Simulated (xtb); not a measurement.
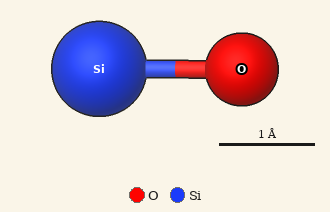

Fig. 1: The input geometry (ball-and-stick view, seen at a tilt).

**Single-point calculation, with input and output: SiO**

The run: single-point calculation of SiO, SMILES O=[Si]. Method and program: GFN2-xTB (xtb 6.7.1 later snapshot).

The geometry comes from this level: PBE0-D4/def2-TZVP.

Input file (struc.xyz):
```
2

O     -0.64070     0.23150    -0.32400
Si     0.64070    -0.23150     0.32400
```

File xtb.inp:
```
$scc
   broydamp=0.2
$end
```

Command:
```bash
xtb --sp --input xtb.inp -- struc.xyz > out.txt
```

Log:
```
* xtb version 6.7.1
   ID    Z sym.   atoms
    1    8 O      1
    2   14 Si     2

           -------------------------------------------------
          |                Calculation Setup                |
           -------------------------------------------------

          program call               : xtb --sp --input xtb.inp -- struc.xyz
          coordinate file            : struc.xyz
          omp threads                :                     1

           -------------------------------------------------
          |                 G F N 2 - x T B                 |
           -------------------------------------------------

      * Hamiltonian:
        H0-scaling (s, p, d)           1.850000    2.230000    2.230000
        zeta-weighting                 0.500000
      * Dispersion:
        s8                             2.700000
        a1                             0.520000
        a2                             5.000000
        s9                             5.000000
      * Repulsion:
        kExp                           1.500000    1.000000
        rExp                           1.000000
      * Coulomb:
        alpha                          2.000000
        third order                    shell-resolved
        anisotropic                    true
        a3                             3.000000
        a5                             4.000000
        cn-shift                       1.200000
        cn-exp                         4.000000
        max-rad                        5.000000

          ...................................................
          :                      SETUP                      :
          :.................................................:
          :  # basis functions                  14          :
          :  # atomic orbitals                  13          :
          :  # shells                            5          :
          :  # electrons                        10          :
          :  max. iterations                   250          :
          :  Hamiltonian                  GFN2-xTB          :
          :  restarted?                      false          :
          :  GBSA solvation                  false          :
          :  PC potential                    false          :
          :  electronic temp.          300.0000000     K    :
          :  accuracy                    1.0000000          :
          :  -> integral cutoff          0.2500000E+02      :
          :  -> integral neglect         0.1000000E-07      :
          :  -> SCF convergence          0.1000000E-05 Eh   :
          :  -> wf. convergence          0.1000000E-03 e    :
          :  Broyden damping             0.2000000          :
          :  net charge                          0          :
          :  unpaired electrons                  0          :
          ...................................................

 iter      E             dE          RMSdq      gap      omega  full diag
   1     -5.8331435 -0.583314E+01  0.223E+01    4.03       0.0  T
   2     -5.8392499 -0.610637E-02  0.187E+01    3.98       1.0  T
   3     -5.7469918  0.922581E-01  0.872E+00    3.54       1.0  T
   4     -4.8382049  0.908787E+00  0.279E+01    3.15       1.0  T
   5     -5.5554038 -0.717199E+00  0.152E+01    3.46       1.0  T
   6     -5.8247088 -0.269305E+00  0.386E+00    3.82       1.0  T
   7     -5.8485727 -0.238639E-01  0.350E+00    4.16       1.0  T
   8     -5.8473830  0.118962E-02  0.328E+00    4.20       1.0  T
   9     -5.8483085 -0.925521E-03  0.329E+00    4.17       1.0  T
  10     -5.8364678  0.118407E-01  0.581E+00    3.98       1.0  T
  11     -5.7927747  0.436932E-01  0.929E+00    3.83       1.0  T
  12     -5.7867190  0.605567E-02  0.973E+00    3.82       1.0  T
  13     -5.8443246 -0.576056E-01  0.255E+00    4.00       1.0  T
  14     -5.8485758 -0.425123E-02  0.390E-01    4.05       1.0  T
  15     -5.8487653 -0.189449E-03  0.159E-01    4.07       1.0  T
  16     -5.8487427  0.225340E-04  0.216E-01    4.08       1.0  T
  17     -5.8487639 -0.211490E-04  0.402E-02    4.07       1.8  T
  18     -5.8487660 -0.215201E-05  0.828E-03    4.07       8.5  T
  19     -5.8487661 -0.652161E-07  0.977E-03    4.07       7.2  T
  20     -5.8487661 -0.497057E-07  0.913E-04    4.07      77.5  T
  21     -5.8487661 -0.120174E-08  0.317E-04    4.07     223.1  T

   *** convergence criteria satisfied after 21 iterations ***

         #    Occupation            Energy/Eh            Energy/eV
      -------------------------------------------------------------
         1        2.0000           -0.6918081             -18.8251
         2        2.0000           -0.5233642             -14.2415
         3        2.0000           -0.4376668             -11.9095
         4        2.0000           -0.4376668             -11.9095
         5        2.0000           -0.3801033             -10.3431 (HOMO)
         6                         -0.2304673              -6.2713 (LUMO)
         7                         -0.2304673              -6.2713
         8                         -0.0924323              -2.5152
         9                         -0.0300155              -0.8168
        10                         -0.0300155              -0.8168
       ...                                ...                  ...
        13                          0.9530477              25.9337
      -------------------------------------------------------------
                  HL-Gap            0.1496360 Eh            4.0718 eV
             Fermi-level           -0.3052853 Eh           -8.3072 eV

 SCC (total)                   0 d,  0 h,  0 min,  0.002 sec
 SCC setup                      ...        0 min,  0.000 sec (  2.519%)
 Dispersion                     ...        0 min,  0.000 sec (  0.817%)
 classical contributions        ...        0 min,  0.000 sec (  0.210%)
 integral evaluation            ...        0 min,  0.000 sec (  8.833%)
 iterations                     ...        0 min,  0.001 sec ( 76.700%)
 molecular gradient             ...        0 min,  0.000 sec (  8.042%)
 printout                       ...        0 min,  0.000 sec (  2.318%)

         :::::::::::::::::::::::::::::::::::::::::::::::::::::
         ::                     SUMMARY                     ::
         :::::::::::::::::::::::::::::::::::::::::::::::::::::
         :: total energy              -5.812732593878 Eh    ::
         :: gradient norm              0.000241809118 Eh/a0 ::
         :: HOMO-LUMO gap              4.071803036913 eV    ::
         ::.................................................::
         :: SCC energy                -5.848766141239 Eh    ::
         :: -> isotropic ES            0.027310809429 Eh    ::
         :: -> anisotropic ES          0.009305199208 Eh    ::
         :: -> anisotropic XC         -0.017013196877 Eh    ::
         :: -> dispersion             -0.000516290383 Eh    ::
         :: repulsion energy           0.036033547361 Eh    ::
         :: add. restraining           0.000000000000 Eh    ::
         :: total charge               0.000000000000 e     ::
         :::::::::::::::::::::::::::::::::::::::::::::::::::::

           -------------------------------------------------
          |                Property Printout                |
           -------------------------------------------------

    * Orbital Energies and Occupations

         #    Occupation            Energy/Eh            Energy/eV
      -------------------------------------------------------------
         1        2.0000           -0.6918081             -18.8251
         2        2.0000           -0.5233642             -14.2415
         3        2.0000           -0.4376668             -11.9095
         4        2.0000           -0.4376668             -11.9095
         5        2.0000           -0.3801033             -10.3431 (HOMO)
         6                         -0.2304673              -6.2713 (LUMO)
         7                         -0.2304673              -6.2713
         8                         -0.0924323              -2.5152
         9                         -0.0300155              -0.8168
        10                         -0.0300155              -0.8168
        11                          0.0859896               2.3399
        12                          0.0859896               2.3399
        13                          0.9530477              25.9337
      -------------------------------------------------------------
                  HL-Gap            0.1496360 Eh            4.0718 eV
             Fermi-level           -0.3052853 Eh           -8.3072 eV

     #   Z          covCN         q      C6AA      α(0)
     1   8          0.771    -0.402    21.759     6.252
     2  14          0.771     0.402   224.420    32.556

 Mol. C6AA /au·bohr⁶  :        371.141767
 Mol. C8AA /au·bohr⁸  :      21238.796493
 Mol. α(0) /au        :         38.808027

Wiberg/Mayer (AO) data.
largest (>0.10) Wiberg bond orders for each atom

 ---------------------------------------------------------------------------
     #   Z sym  total        # sym  WBO       # sym  WBO       # sym  WBO
 ---------------------------------------------------------------------------
     1   8      2.337 --     2      2.337
     2  14      2.337 --     1      2.337
 ---------------------------------------------------------------------------

Topologies differ in total number of bonds
Writing topology from bond orders to xtbtopo.mol

molecular dipole:
                 x           y           z       tot (Debye)
 q only:        0.973      -0.352       0.492
   full:        1.019      -0.368       0.515       3.050
molecular quadrupole (traceless):
                xx          xy          yy          xz          yz          zz
 q only:        0.000      -0.000      -0.000       0.000      -0.000      -0.000
  q+dip:        0.162      -0.108      -0.100       0.152      -0.055      -0.062
   full:       -2.114       1.420       1.303      -1.987       0.718       0.811

           -------------------------------------------------
          | TOTAL ENERGY               -5.812732593878 Eh   |
          | GRADIENT NORM               0.000241809118 Eh/α |
          | HOMO-LUMO GAP               4.071803036913 eV   |
           -------------------------------------------------

------------------------------------------------------------------------
------------------------------------------------------------------------
 total:
 *  cpu-time:     0 d,  0 h,  0 min,  0.009 sec
 * ratio c/w:     1.000 speedup
 SCF:
 *  cpu-time:     0 d,  0 h,  0 min,  0.002 sec
 * ratio c/w:     1.000 speedup
```

Standard error:
```
normal termination of xtb
```

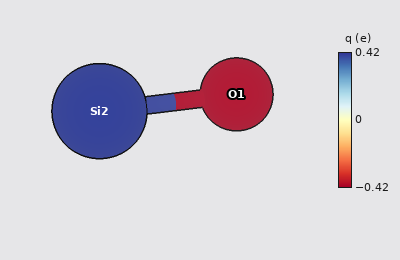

Fig. 2: Mulliken charges, as the colour of each atom (ball-and-stick view, seen at a tilt; atoms are numbered from 1 in the order of the input). By element: O −0.40 and Si +0.40 e.

Key numbers:

| quantity | value |
| --- | --- |
| outcome | converged |
| electrons treated | 10 |
| total energy | −5.812733 hartree |
| dispersion energy | −0.000516 hartree |
| basis functions | 14 |
| HOMO | −10.34 eV |
| LUMO | −6.27 eV |
| dipole moment | 3.05 D |
| hardware | 1 thread of Arm Neoverse V1, 24 GiB of memory available, shared host |
| peak memory | 0.072 GiB |

Settings noted for this run: method = gfn2-xtb; task = energy; x = {"broyden_damping": 0.2}.
